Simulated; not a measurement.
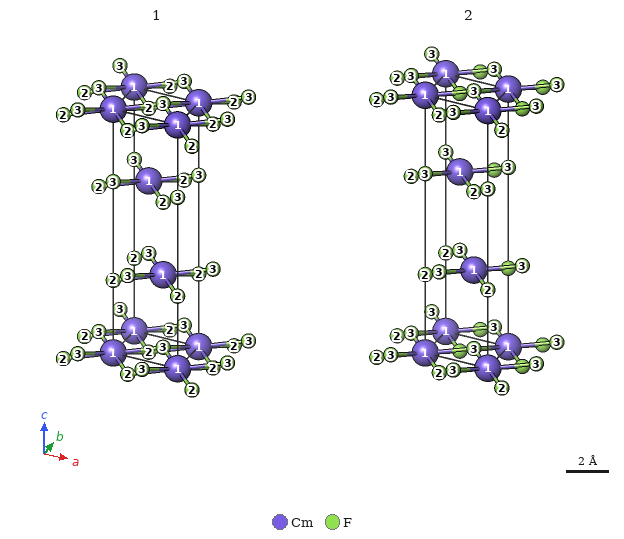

Two geometries of crystalline CmF2 (built on the CdCl2 type) (coarse preliminary run), drawn at one scale. One is the start of a relaxation, the other its converged end. Style: ball-and-stick. Shown: the conventional cell (3 times the calculation's cell), slightly off an axis. Lengths and directions refer to the drawn axes.

Level of theory: DFT PBE+U, scalar-relativistic, plane waves, PAW. Settings: plane-wave cutoff 420 eV; k-point mesh 6 × 6 × 6; occupations gaussian; smearing width 0.05 eV; U Cm 4.0 eV; collinear spin; cell relaxed at fixed volume; force threshold 0.04 eV/Å; at most 40 steps.

Which geometry has the lower energy?

Answer. Structure 2 is the relaxed one. Case: volume 21.255 Å^3/atom. The largest moves relative to the cell, 0.089 Å, are those of F2 and F3. F2 goes along +c. Cm stays in place. The drawn cell changes at constant volume: a = b 4.271 → 4.154 Å (−2.7 %), c 12.111 → 12.800 Å (+5.7 %). Some distances before and after: Cm1–F2 2.504 → 2.427 Å. The space group stays R-3m (No. 166). Over 2 accepted moves (4 points after the start) the energy falls by 35.4 meV per atom. The largest force component goes from 0.24 to 0.018 eV/Å. The pressure goes from −4.24 to 0.30 GPa. At 2 points the geometry stayed and the basis and grid were re-selected for the new cell (energy shift of 1.7 meV per atom at most each time). The run may lie on a higher electronic state than the lowest, so the end point isn't shown to be the ground-state structure. The run took roughly 80 core-seconds on a shared host.
